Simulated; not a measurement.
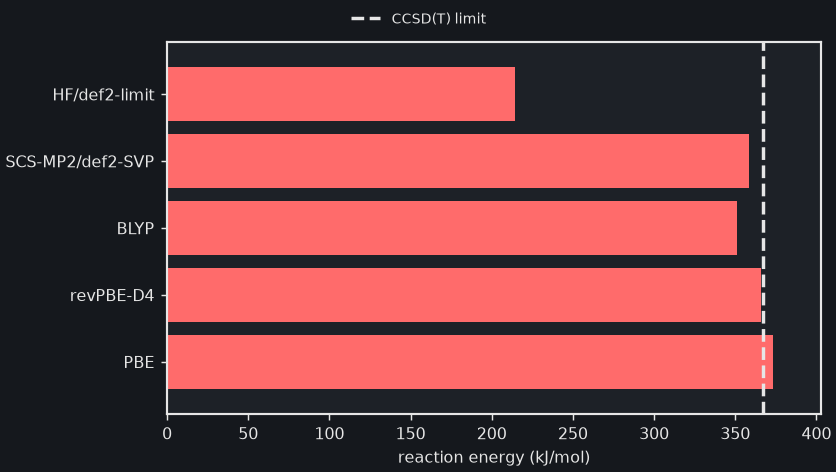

Electronic reaction energy of CH₇GeNO (N[CH2][GeH2][OH]) → CH₂ ([CH2]) [triplet] + GeNH₅O ([NH2][GeH2][OH]) (SMILES in brackets) at several levels (functionals in def2-TZVPP unless a basis is named), isolated molecules at PBE0-D4 triple-zeta geometries, minima by their frequencies, no zero-point or thermal terms. The line is frozen-core CCSD(T) at the basis limit (MP2 extrapolated from triple and quadruple zeta, plus CCSD(T) less MP2 in a smaller set). No dispersion term is added to BLYP and PBE. The distance of SCS-MP2/def2-SVP to the limit includes basis error. The limit lies 11.4 kJ/mol from CCSD(T)/def2-TZVPP, so the line itself is uncertain by a part of that.

Q: Which level comes closest to the line (CCSD(T) limit), and which misses most?

A: Closest revPBE-D4 (365.8 kJ/mol), against 366.9 kJ/mol; farthest HF/def2-limit (214.4 kJ/mol).

Q: Give the values.

A:
```
           level  kJ/mol  less CCSD(T) limit
   HF/def2-limit   214.4              −152.5
SCS-MP2/def2-SVP   358.5                −8.4
            BLYP   350.8               −16.0
       revPBE-D4   365.8                −1.1
             PBE   372.9                 6.1
   CCSD(T) limit   366.9                 0.0
```

Known limits of this run: no scalar relativity up to krypton; outer-core shells are correlated without core-valence functions, which makes the correlated values less sure; one conformer of each flexible molecule; other spin states of the triplet species weren't compared here.
